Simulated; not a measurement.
## Run report: Ga$_{2}$SbP, geometry relaxation (part 1 of 2)

The run: geometry relaxation of Ga$_{2}$SbP (P3m1, 4 atoms in the cell). Method and program: DFT PBE, scalar-relativistic, plane waves, PAW, no spin polarisation.

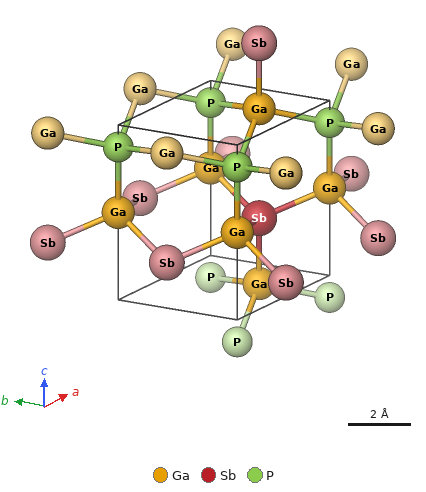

**Figure 1.** The structure as given in the input (ball-and-stick view of the cell of the calculation, seen at an oblique angle; neighbours outside the cell are drawn fainter). An atom can appear more than once, as a periodic image. Near neighbours in the periodic cell (some may lie outside the picture): Ga has 1 P at 2.49 Å and 3 Sb at 2.48 Å; Ga has 3 P at 2.48 Å and 1 Sb at 2.49 Å; Sb has 4 Ga at 2.48 to 2.49 Å; P has 4 Ga at 2.48 to 2.49 Å.

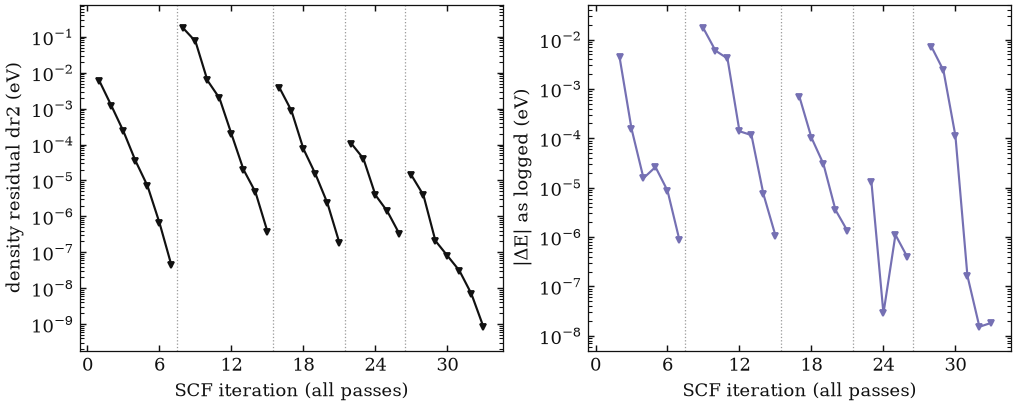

**Figure 2.** Convergence of the self-consistent field: density residual dr2 and size of the energy change against the SCF iteration. The dotted lines part the SCF passes of the relaxation: geometry steps, rejected trials and re-solves on a re-selected basis. The 5 passes take 5 to 8 iterations each, 33 in all.

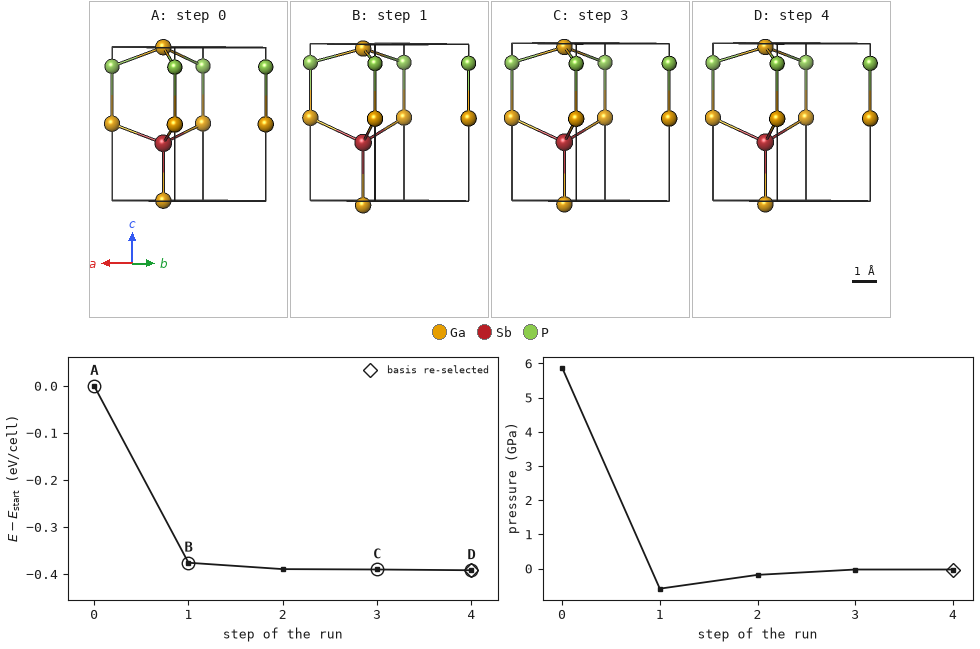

**Figure 3.** Frames of the relaxation (ball-and-stick view of the cell of the calculation, seen at an oblique angle) above the curves, on which the letters mark them (the first geometry is step 0 here and step 1 in the log).

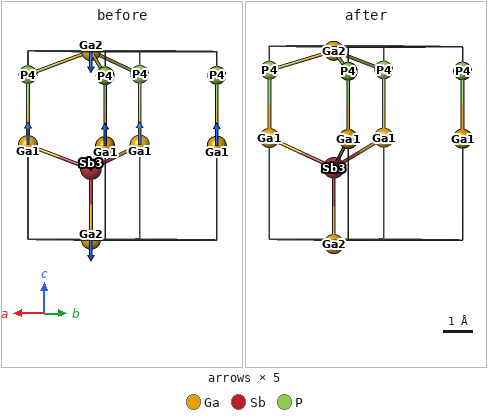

**Figure 4.** Before (left) and after (right) the relaxation, at one scale (ball-and-stick view of the cell of the calculation, seen at an oblique angle). The blue arrows give the displacements (without the part carried along by the change of the cell), magnified 5 times. Over 3 geometry steps the energy falls by 0.390 eV per cell of the calculation. Largest force component: 1.9 eV/Å at the start, 0.02 eV/Å at the end. The pressure goes from 5.88 to −0.03 GPa. Ga1 moves most relative to the cell: 0.17 Å. By element the largest moves are Ga 0.17 Å, Sb 0.02 Å, P 0.01 Å. The volume changes by +7.3 %, with a = b 4.042 → 4.135 Å (+2.3 %), c 6.664 → 6.833 Å (+2.5 %). Distances before and after: Ga2–Sb3 2.492 → 2.695 Å, Ga1–Sb3 2.481 → 2.607 Å, Ga1–P4 2.492 → 2.394 Å, Ga2–P4 2.481 → 2.487 Å. Among the angles that change: Sb3–Ga1–Sb3 109.1° → 105.0°, Ga1–Sb3–Ga1 109.1° → 105.0°, Ga1–Sb3–Ga2 109.8° → 113.7°. The space group stays P3m1 (No. 156). A last SCF at the same geometry on a re-selected plane-wave basis shifts the energy by −1.6 meV per cell of the calculation. (Atoms are counted from 1 in the order of the input.)

The input and output of the run follow.

## The input
```yaml
crystal:
  lattice:
    - [4.0424290957, 0.0, 0.0]
    - [-2.0212145479, 3.5008462899, 0.0]
    - [0.0, 0.0, 6.6637961543]
  atoms:
    - { symbol: Ga, position: [0.0, 0.0, 0.50005449] }
    - { symbol: Ga, position: [0.6666666667, 0.3333333333, 5.449e-05] }
    - { symbol: Sb, position: [0.6666666667, 0.3333333333, 0.37394551] }
    - { symbol: P, position: [0.0, 0.0, 0.87394551] }
basis:
  ecutwfc: 420
kpoints:
  mp_grid: { grid: [6, 6, 4] }
hamiltonian:
  xc: pbe
scf:
  occupations: { method: gaussian, width: 0.1 }
output:
  forces: true
  stress: true
  eigenvalues: true
relax:
  adjacent_minimum: "off"
  f_tol: 0.05
  max_steps: 80
  cell: { stress_tol: 0.5 }
```

Command:
```bash
dft run input.yaml --threads 4 --pin off --max-ram 12288MiB --backend cpu --events-out ev --progress --plain --runs-dir out
```

## What the program printed
```
Engine: dft, x86_64-unknown-linux-gnu
Pseudopotentials: kind: paw
Pseudopotential: Ga, paw, valence charge 13, recommended cutoff 420 eV (normal), Ga.paw
Pseudopotential: Sb, paw, valence charge 15, recommended cutoff 420 eV (normal), Sb.paw
Pseudopotential: P, paw, valence charge 5, recommended cutoff 420 eV (normal), P.paw
Functional definition: PBE
  parameter kappa = 0.804
  parameter beta = 0.06672455060314922
  exchange = pbe_x(kappa = kappa, mu = beta*pi^2/3)
  correlation = pbe_c(beta = beta)
Crystal: 4 atoms, lattice volume = 94.306 Å³
Basis set: ecut = 420 eV, 1811 PW (Γ), exchange–correlation on 60×60×90 points (8 copies of the dense FFT grid, shifted against one another)
Bands: 28, of which v1, the nominal top of the filled ones, is band 23 counted from 1 (22 counted from 0)
Symmetry: 6 space group operations
Space group: P3m1 (ITA 156), of the structure as read, at distance tolerance 4.6e-5 Å
k-points: 24 of 144 (time reversal used)
Non-local potential: Ga, projectors of the file, l = 0: 2, l = 1: 2, l = 2: 3, l = 3: 1
Non-local potential: Sb, projectors of the file, l = 0: 2, l = 1: 2, l = 2: 2, l = 3: 2
Non-local potential: P, projectors of the file, l = 0: 2, l = 1: 2, l = 2: 2
PAW form: soft (Blöchl's): semilocal exchange-correlation on the pseudo side does not see the compensation charge
PAW one-centre angular grid: Ga, 590 points (default); XC on 64 Gauss nodes
PAW one-centre angular grid: Sb, 590 points (default); XC on 64 Gauss nodes
PAW one-centre angular grid: P, 110 points (default); XC on 64 Gauss nodes
Initial density: superposition of atomic densities (neutral atoms: chi_scale 0, normalization atom), corrected by the library's trained network
Initial wavefunctions: pseudopotential atomic-orbital guess
Functional: x = pbe(κ = 0.804, μ = 0.2195149727645171), c = pbe(β = 0.06672455060314922)
SCF iter   1: F=—  HF=-14806.613117 eV  |F-HF|=—  |Δ(HF+E_count)|=         —  Δρ=1.70e-3  dr2=5.82e-3  ethr=1.77e-3  ⟨swp⟩=6.6  Hψ=3099  notcnv=0
preconditioner: auto → Resta (q_TF=auto, 2.421 Å⁻¹)  ε∞=3.7  [insulator: Δε(μ)=0.246 eV  Ē_g=13.978 eV  σ=0.100 eV  W_gap=0.91  n_scr=22 (ndim 8)  ℏωp=22.9 eV  f_vac=0.046  D(μ)=0.05/eV (n_scr^D=0)  ε∞_Penn≈3.7]
SCF iter   2: F=—  HF=-14806.608634 eV  |F-HF|=—  |Δ(HF+E_count)|=   4.48e-3  Δρ=8.85e-4  dr2=1.19e-3  ethr=1.27e-5  ⟨swp⟩=2.0  Hψ=1415  notcnv=0
SCF iter   3: F=—  HF=-14806.608477 eV  |F-HF|=—  |Δ(HF+E_count)|=   1.57e-4  Δρ=3.94e-4  dr2=2.33e-4  ethr=2.58e-6  ⟨swp⟩=2.0  Hψ=1080  notcnv=0
SCF iter   4: F=—  HF=-14806.608493 eV  |F-HF|=—  |Δ(HF+E_count)|=   1.56e-5  Δρ=1.64e-4  dr2=3.53e-5  ethr=5.07e-7  ⟨swp⟩=2.0  Hψ=1082  notcnv=0
SCF iter   5: F=—  HF=-14806.608519 eV  |F-HF|=—  |Δ(HF+E_count)|=   2.62e-5  Δρ=7.04e-5  dr2=7.09e-6  ethr=7.68e-8  ⟨swp⟩=2.0  Hψ=854  notcnv=0
SCF iter   6: F=—  HF=-14806.608528 eV  |F-HF|=—  |Δ(HF+E_count)|=   8.72e-6  Δρ=2.04e-5  dr2=6.63e-7  ethr=1.54e-8  ⟨swp⟩=2.0  Hψ=1082  notcnv=0
SCF iter   7: F=-14806.608529 eV  HF=-14806.608529 eV  |F-HF|=1.12e-8  |Δ(HF+E_count)|=   8.59e-7  Δρ=7.42e-6  dr2=4.30e-8  ethr=2.17e-10  ⟨swp⟩=9.0  Hψ=3554  notcnv=0
SCF 1 converged in 7 iterations: F = -14806.608529 eV  dr2 = 4.30e-8
  greatest PAW one-centre occupation: 0.996 electrons in one spin orbital (limit 2), on the Sb atom at site 2 (counted from 0), in its partial waves of l = 2
relax step   1: F+E_penalty+E_count = -14806.60852869 eV  Δ(F+E_penalty+E_count) = +0.000e0 eV  max|allowed force component| = 1.884e0 eV/Å  Δτ_max = 0.0000 Å  P = +5.881 GPa  Ω = 94.306 Å³  (7 SCF iters, dr2 threshold 1.00e-7 eV, accepted)
Crystal: 4 atoms, lattice volume = 102.048 Å³
Basis set: ecut = 420 eV, 1973 PW (Γ), exchange–correlation on 60×60×90 points (8 copies of the dense FFT grid, shifted against one another)
Initial density: handed on by an earlier stage of this run
Initial wavefunctions: those handed on with the density
iter 1 solved again at ethr=3.67e-4 eV; its pass at ethr=3.10e-3 eV (dr2=1.69e-1 eV) is discarded
SCF iter   1: F=—  HF=-14807.010767 eV  |F-HF|=—  |Δ(HF+E_count)|=         —  Δρ=1.54e-2  dr2=1.71e-1  ethr=3.67e-4  ⟨swp⟩=1.4  Hψ=4127  notcnv=0
preconditioner: auto → Kerker (q_TF=auto, 2.389 Å⁻¹)  [metal: Δε(μ)=0.058 eV  Ē_g=13.726 eV  σ=0.100 eV  W_gap=0.32  n_scr=22 (ndim 8)  ℏωp=22.1 eV  f_vac=0.071  D(μ)=0.44/eV (n_scr^D=0)]
SCF iter   2: F=—  HF=-14806.993989 eV  |F-HF|=—  |Δ(HF+E_count)|=   1.68e-2  Δρ=8.05e-3  dr2=7.48e-2  ethr=3.67e-4  ⟨swp⟩=2.1  Hψ=818  notcnv=0
preconditioner: auto → Resta (q_TF=auto, 2.389 Å⁻¹)  ε∞=3.6  [insulator: Δε(μ)=0.158 eV  Ē_g=13.652 eV  σ=0.100 eV  W_gap=0.57  n_scr=22 (ndim 8)  ℏωp=22.1 eV  f_vac=0.068  D(μ)=0.43/eV (n_scr^D=0)  ε∞_Penn≈3.6]
SCF iter   3: F=—  HF=-14806.988018 eV  |F-HF|=—  |Δ(HF+E_count)|=   5.97e-3  Δρ=2.39e-3  dr2=6.08e-3  ethr=1.63e-4  ⟨swp⟩=2.2  Hψ=1230  notcnv=0
SCF iter   4: F=—  HF=-14806.983877 eV  |F-HF|=—  |Δ(HF+E_count)|=   4.14e-3  Δρ=1.17e-3  dr2=1.96e-3  ethr=1.32e-5  ⟨swp⟩=2.0  Hψ=1184  notcnv=0
SCF iter   5: F=—  HF=-14806.984016 eV  |F-HF|=—  |Δ(HF+E_count)|=   1.39e-4  Δρ=2.92e-4  dr2=1.97e-4  ethr=4.26e-6  ⟨swp⟩=2.0  Hψ=1080  notcnv=0
SCF iter   6: F=—  HF=-14806.984132 eV  |F-HF|=—  |Δ(HF+E_count)|=   1.16e-4  Δρ=1.40e-4  dr2=2.02e-5  ethr=4.29e-7  ⟨swp⟩=2.0  Hψ=1099  notcnv=0
SCF iter   7: F=—  HF=-14806.984140 eV  |F-HF|=—  |Δ(HF+E_count)|=   7.35e-6  Δρ=6.76e-5  dr2=4.75e-6  ethr=4.39e-8  ⟨swp⟩=2.0  Hψ=1097  notcnv=0
SCF iter   8: F=-14806.984141 eV  HF=-14806.984141 eV  |F-HF|=8.46e-7  |Δ(HF+E_count)|=   1.07e-6  Δρ=1.77e-5  dr2=3.76e-7  ethr=8.70e-10  ⟨swp⟩=7.4  Hψ=3774  notcnv=0
SCF 2 converged in 8 iterations: F = -14806.984141 eV  dr2 = 3.76e-7
  greatest PAW one-centre occupation: 0.995 electrons in one spin orbital (limit 2), on the Sb atom at site 2 (counted from 0), in its partial waves of l = 2
relax step   2: F+E_penalty+E_count = -14806.98414142 eV  Δ(F+E_penalty+E_count) = -3.756e-1 eV  max|allowed force component| = 3.222e-1 eV/Å  Δτ_max = 0.1950 Å  P = -0.586 GPa  Ω = 102.048 Å³  energy of the carried Pulay correction = -1.749e-3 eV  (8 SCF iters, dr2 threshold 4.00e-7 eV, accepted)
Crystal: 4 atoms, lattice volume = 101.490 Å³
Basis set: ecut = 420 eV, 1967 PW (Γ), exchange–correlation on 60×60×90 points (8 copies of the dense FFT grid, shifted against one another)
iter 1 solved again at ethr=8.23e-6 eV; its pass at ethr=3.10e-3 eV (dr2=3.79e-3 eV) is discarded
SCF iter   1: F=—  HF=-14806.998536 eV  |F-HF|=—  |Δ(HF+E_count)|=         —  Δρ=2.41e-3  dr2=3.82e-3  ethr=8.23e-6  ⟨swp⟩=2.0  Hψ=3711  notcnv=0
preconditioner: auto → Resta (q_TF=auto, 2.391 Å⁻¹)  ε∞=3.6  [insulator: Δε(μ)=0.151 eV  Ē_g=13.651 eV  σ=0.100 eV  W_gap=0.55  n_scr=22 (ndim 8)  ℏωp=22.1 eV  f_vac=0.053  D(μ)=0.42/eV (n_scr^D=0)  ε∞_Penn≈3.6]
SCF iter   2: F=—  HF=-14806.997846 eV  |F-HF|=—  |Δ(HF+E_count)|=   6.90e-4  Δρ=1.24e-3  dr2=8.76e-4  ethr=8.23e-6  ⟨swp⟩=2.0  Hψ=746  notcnv=0
SCF iter   3: F=—  HF=-14806.997743 eV  |F-HF|=—  |Δ(HF+E_count)|=   1.03e-4  Δρ=2.66e-4  dr2=7.56e-5  ethr=1.90e-6  ⟨swp⟩=2.0  Hψ=973  notcnv=0
SCF iter   4: F=—  HF=-14806.997713 eV  |F-HF|=—  |Δ(HF+E_count)|=   3.01e-5  Δρ=1.11e-4  dr2=1.51e-5  ethr=1.64e-7  ⟨swp⟩=2.0  Hψ=1105  notcnv=0
SCF iter   5: F=—  HF=-14806.997710 eV  |F-HF|=—  |Δ(HF+E_count)|=   3.55e-6  Δρ=4.23e-5  dr2=2.33e-6  ethr=3.29e-8  ⟨swp⟩=2.0  Hψ=1104  notcnv=0
SCF iter   6: F=-14806.997711 eV  HF=-14806.997711 eV  |F-HF|=1.78e-8  |Δ(HF+E_count)|=   1.33e-6  Δρ=1.17e-5  dr2=1.82e-7  ethr=8.70e-10  ⟨swp⟩=8.1  Hψ=3561  notcnv=0
SCF 3 converged in 6 iterations: F = -14806.997711 eV  dr2 = 1.82e-7
```
